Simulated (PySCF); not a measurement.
**Energy and gradient calculation, with input and output: CH3F2OSb**

- system: CH3F2OSb, SMILES C[O][Sb]([F])[F]
- method: HF/STO-3G, RHF (PySCF 2.14.0)

The geometry comes from this level: PBE0-D4/def2-TZVP.

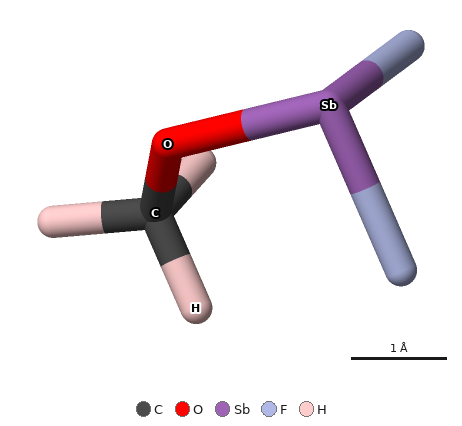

Fig. 1: The input geometry (stick view, seen at a tilt). Sticks mark near contacts. Bond lengths as drawn: C–H 1.09 Å, C–O 1.42 Å, F–Sb 1.90 Å and O–Sb 1.92 Å.

Summary:

```tsv
quantity	value
outcome	converged
total energy	−6560.413148 hartree
basis functions	50
largest force	0.767 eV/Å
HOMO	−7.43 eV
LUMO	8.02 eV
dipole moment	0.54 D
hardware	1 thread of Intel Xeon (Sapphire Rapids), 16 GiB of memory available, shared host
wall time	4.2 s
peak memory	0.12 GiB
```

Further notes kept with the run: no relativistic term for heavy atoms.

Input file (input.py):
```python
import pyscf.grad
from pyscf import gto

molecule = gto.M(
    atom='''
C       -0.360600      -0.642300       0.798100
O        0.855500      -0.673600       0.064500
Sb       1.269400       0.579200      -1.324000
F       -0.405700       0.476800      -2.221700
F        0.757200       2.144500      -0.370200
H       -0.469500       0.298100       1.344800
H       -0.330200      -1.467000       1.512200
H       -1.224100      -0.772700       0.140400
''',
    basis='sto-3g',
    max_memory=1860,
    verbose=3,
)

hf = molecule.RHF()
hf.conv_tol = 1e-10
hf.kernel()
if not hf.converged:
    hf = hf.newton().run(hf.mo_coeff, hf.mo_occ)

e_tot = hf.e_tot
print('E(%s) = %.9f' % ('HF', e_tot))
grad = hf.Gradients().kernel()
hf.analyze()
```

Launch command:
```bash
OMP_NUM_THREADS=1 python input.py
```

Output:
```
converged SCF energy = -6560.41314844827
E(HF) = -6560.413148448
--------------- RHF gradients ---------------
         x                y                z
0 C    -0.0086076100    -0.0058200041     0.0106905628
1 O    -0.0047709821     0.0050335872    -0.0014976902
2 Sb    -0.0043452995    -0.0063118272     0.0083886119
3 F    -0.0025689184    -0.0013741890    -0.0095061587
4 F     0.0044690553     0.0087006025     0.0017062705
5 H     0.0056909227    -0.0005101084    -0.0038144824
6 H     0.0040727702     0.0002138002    -0.0027572194
7 H     0.0060600618     0.0000681387    -0.0032098943
----------------------------------------------
**** MO energy ****
MO #1   energy= -1073.92375713915  occ= 2
MO #2   energy= -161.328291559568  occ= 2
MO #3   energy= -152.973982730751  occ= 2
MO #4   energy= -152.973944700054  occ= 2
MO #5   energy= -152.973545717112  occ= 2
MO #6   energy= -31.6578387364988  occ= 2
MO #7   energy= -28.6215836703907  occ= 2
MO #8   energy= -28.621504115202   occ= 2
MO #9   energy= -28.6194897610291  occ= 2
MO #10  energy= -25.8107113459143  occ= 2
MO #11  energy= -25.8104650816481  occ= 2
MO #12  energy= -20.1788732547474  occ= 2
MO #13  energy= -19.9640834834481  occ= 2
MO #14  energy= -19.9640605691706  occ= 2
MO #15  energy= -19.9621971419486  occ= 2
MO #16  energy= -19.9620735830437  occ= 2
MO #17  energy= -19.9616346969453  occ= 2
MO #18  energy= -11.0845612855577  occ= 2
MO #19  energy= -5.48158663264807  occ= 2
MO #20  energy= -4.18075256269345  occ= 2
MO #21  energy= -4.18029692380966  occ= 2
MO #22  energy= -4.17166024177721  occ= 2
MO #23  energy= -1.43431938209155  occ= 2
MO #24  energy= -1.4335703938643   occ= 2
MO #25  energy= -1.34560995623404  occ= 2
MO #26  energy= -1.3309991980507   occ= 2
MO #27  energy= -1.32973474506232  occ= 2
MO #28  energy= -1.32334925535574  occ= 2
MO #29  energy= -1.3073898001336   occ= 2
MO #30  energy= -1.23206040368225  occ= 2
MO #31  energy= -0.87055361427771  occ= 2
MO #32  energy= -0.612002555313996 occ= 2
MO #33  energy= -0.575369004464549 occ= 2
MO #34  energy= -0.549192875439289 occ= 2
MO #35  energy= -0.509986414599901 occ= 2
MO #36  energy= -0.466301725488649 occ= 2
MO #37  energy= -0.46258507481677  occ= 2
MO #38  energy= -0.435496007789452 occ= 2
MO #39  energy= -0.429968234204669 occ= 2
MO #40  energy= -0.404069425286114 occ= 2
MO #41  energy= -0.336116544354546 occ= 2
MO #42  energy= -0.334051212885272 occ= 2
MO #43  energy= -0.273029969766512 occ= 2
MO #44  energy= 0.294553189225867  occ= 0
MO #45  energy= 0.296990911158795  occ= 0
MO #46  energy= 0.429989956064249  occ= 0
MO #47  energy= 0.666290407868485  occ= 0
MO #48  energy= 0.704658938894486  occ= 0
MO #49  energy= 0.70573152428508   occ= 0
MO #50  energy= 0.746975363550814  occ= 0
 ** Mulliken atomic charges  **
charge of    0C =     -0.01595
charge of    1O =     -0.36813
charge of    2Sb =      0.89881
charge of    3F =     -0.29894
charge of    4F =     -0.29896
charge of    5H =      0.02338
charge of    6H =      0.03645
charge of    7H =      0.02334
Dipole moment(X, Y, Z, Debye):  0.45121,  0.01596, -0.30015
```

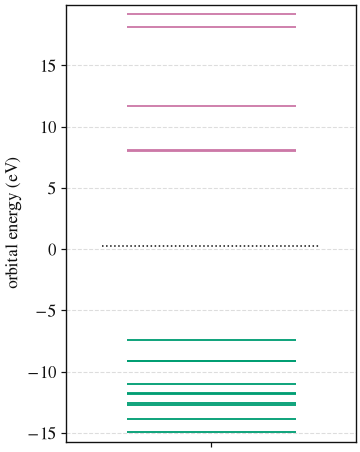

Fig. 2: Orbital energies near the frontier; the dotted line parts filled from empty levels, and levels within 0.02 eV of each other stand side by side. Highest filled −7.43 eV, lowest empty 8.02 eV, 15.45 eV apart.
